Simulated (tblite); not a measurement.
# Run report: C$_{3}$H$_{8}$Sn, energy and gradient calculation

System: C$_{3}$H$_{8}$Sn (SnH2Me(vinyl)), multiplicity 3.
Method: GFN2-xTB, R-SCC (tblite 0.8.0).

The geometry is that of the parent species in another charge or spin state. The geometry comes from this level: GFN2-xTB.

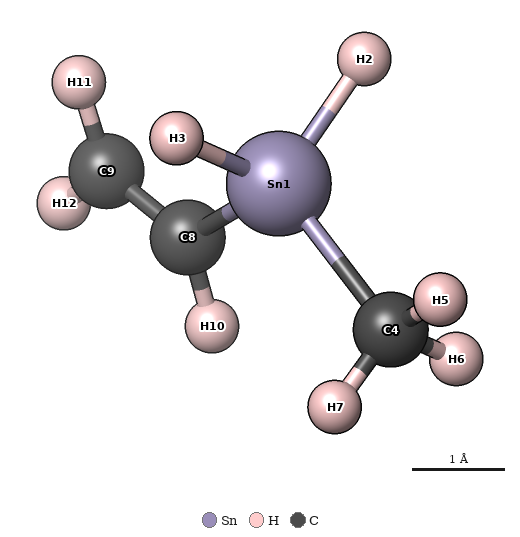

*The input geometry (ball-and-stick view, seen at a tilt; atoms are numbered from 1 in the order of the input). Sticks mark near contacts.*

Bond lengths as drawn: C–C 1.32 Å, C–H 1.08 Å, C–Sn 2.14 to 2.16 Å and H–Sn 1.68 Å.

Input (run.py)
```python
# GFN2-xTB energy and gradient
import json
import numpy as np
from tblite.interface import Calculator
from tblite.interface import symbols_to_numbers

symbols = list(map(str, np.loadtxt("input.xyz", skiprows=2, usecols=0, dtype=str, ndmin=1)))
numbers = np.array(symbols_to_numbers(symbols))
positions = np.loadtxt("input.xyz", skiprows=2, usecols=(1, 2, 3), ndmin=2) / 0.52917721

calculator = Calculator("GFN2-xTB", numbers, positions, charge=0, uhf=2)
calculator.set("verbosity", 0)
calculator.set("accuracy", 0.1)
wfn = calculator.singlepoint()

print(f"Total energy: {wfn.get('energy') * 2625.4996:.8f} kJ/mol")
eps = np.atleast_2d(wfn.get("orbital-energies")) * 27.211386
occ = np.atleast_2d(wfn.get("orbital-occupations"))
filled = occ.sum(axis=0) if eps.shape[0] == 1 else occ[0]
homo = np.nonzero(filled > 0.5)[0].max()
print(f"HOMO {eps[0, homo]:.4f} eV")
if homo + 1 < eps.shape[1]:
    print(f"LUMO {eps[0, homo + 1]:.4f} eV, gap {eps[0, homo + 1] - eps[0, homo]:.4f} eV")
mu = wfn.get("dipole") * 2.541746
print(f"Dipole moment: {np.linalg.norm(mu):.4f} D, components " + " ".join(f"{c:.4f}" for c in mu))
q = wfn.get("charges")
g = wfn.get("gradient")
print("atom     charge      dE/dx        dE/dy        dE/dz   (Eh/bohr)")
for i, s in enumerate(symbols):
    print(f"{s:<2}{i + 1:<3} {q[i]:9.4f} {g[i, 0]:12.7f} {g[i, 1]:12.7f} {g[i, 2]:12.7f}")
print(f"gradient norm {np.linalg.norm(g):.6f} Eh/bohr")
out = {k: np.asarray(wfn.get(k)).tolist() for k in ("energy", "gradient", "charges", "dipole", "orbital-energies", "orbital-occupations")}
out.update(symbols=symbols, positions=(positions * 0.529177210903).tolist())
json.dump(out, open("results.json", "w"))
```

File input.xyz
```
12
start geometry
Sn     0.586590     0.451820     0.438960
H      0.667680     0.457630     2.116480
H      2.193660     0.448330    -0.048240
C     -0.418920     2.232850    -0.264500
H      0.054750     3.120750     0.136650
H     -1.457540     2.228070     0.046790
H     -0.384220     2.284810    -1.347130
C     -0.400180    -1.323330    -0.250050
C      0.037900    -2.553580    -0.066240
H     -1.327340    -1.170930    -0.785450
H      0.953460    -2.766010     0.458760
H     -0.505850    -3.410430    -0.436040
```

Run on 1 thread of Arm Neoverse N1, 98 GiB of memory available, shared host.

Run as:
```bash
python run.py
```

What the program printed
```
Total energy: -32355.85065446 kJ/mol
HOMO -5.6677 eV
LUMO -4.8535 eV, gap 0.8142 eV
Dipole moment: 1.5165 D, components -0.8593 1.1085 -0.5766
atom     charge      dE/dx        dE/dy        dE/dz   (Eh/bohr)
Sn1      0.1093    0.0117056    0.0084207    0.0080574
H 2     -0.0080   -0.0029908   -0.0002391   -0.0076014
H 3     -0.0094   -0.0078826    0.0003621    0.0000149
C 4     -0.1271    0.0056468   -0.0031368    0.0037471
H 5      0.0290   -0.0014167    0.0021147   -0.0011125
H 6      0.0374   -0.0007666   -0.0002937    0.0003561
H 7      0.0377    0.0000413   -0.0000667   -0.0010516
C 8     -0.0767    0.0458278   -0.1066200    0.0209700
C 9     -0.1567   -0.0473388    0.1060377   -0.0220482
H 10     0.0572   -0.0024918   -0.0093671   -0.0013320
H 11     0.0355   -0.0002010    0.0040834    0.0003638
H 12     0.0718   -0.0001332   -0.0012953   -0.0003636
gradient norm 0.168703 Eh/bohr
```

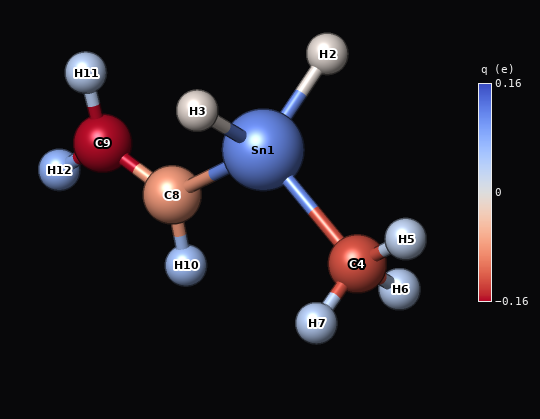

*Mulliken charges, as the colour of each atom (ball-and-stick view, seen at a tilt; atoms are numbered from 1 in the order of the input).*

By element: Sn +0.11, H −0.01 to +0.07 and C −0.16 to −0.08 e.

Key numbers

```csv
quantity,value
outcome,converged
total energy,−12.323693 hartree
basis functions,29
largest force,6.078 eV/Å
dipole moment,1.52 D
peak memory,0.069 GiB
```

Notes

The record of the run, not the program, notes: no spin polarisation.

Time and hardware: the tblite run behind this (12 atoms in its input) took 0.28 s of wall time on one thread of Arm Neoverse N1. The machine was shared with other jobs, which can slow a run.
